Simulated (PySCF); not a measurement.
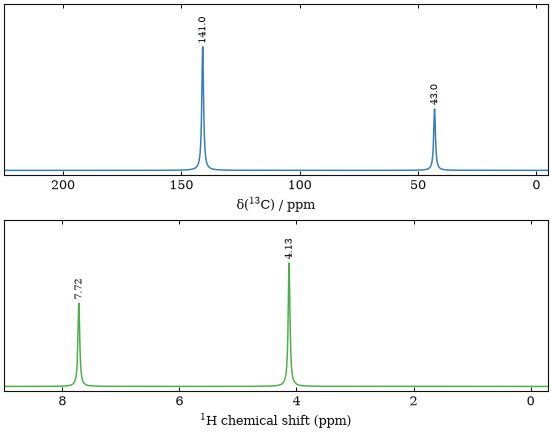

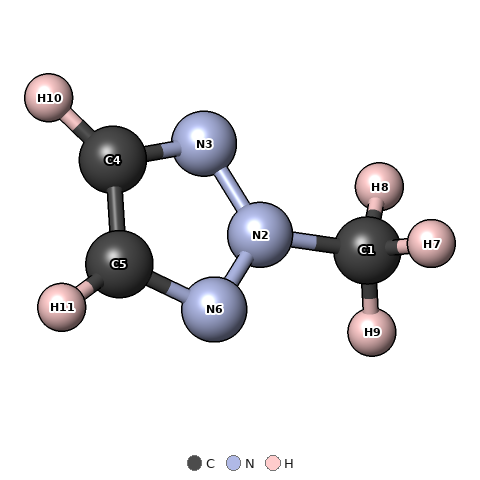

Spectrum and numbered structure of C₃H₅N₃, SMILES Cn1nccn1. GIAO shifts, ωB97X-D/pcSseg-1 (IEF-PCM chloroform) with PySCF, at a PBE0-D3(BJ)/def2-SVP geometry (no frequency check), against TMS for ¹³C and TMS for ¹H computed at the same level. fully decoupled, line heights follow the number of nuclei, widths are arbitrary (no quadrupolar broadening); values of one conformer, averaged over nuclei that symmetry, rotation about single bonds or inversion at nitrogen exchange, these motions taken as fast.

> Which atoms give which ¹³C line?

| δ (ppm) | nuclei | atoms |
| --- | --- | --- |
| 141.0 | 2 | C4, C5 |
| 43.0 | 1 | C1 |

> Which atoms give which ¹H line?

```
δ (ppm)  nuclei       atoms
   7.72       2    H10, H11
   4.13       3  H7, H8, H9
```

Time and hardware: the wB97X-D/pcSseg-1 NMR shielding run behind this (11 atoms in its input) took 9.7 s of wall time on one thread of Arm Neoverse V2, with a peak memory of 0.76 GiB. The host was shared with other jobs, which can slow a run.
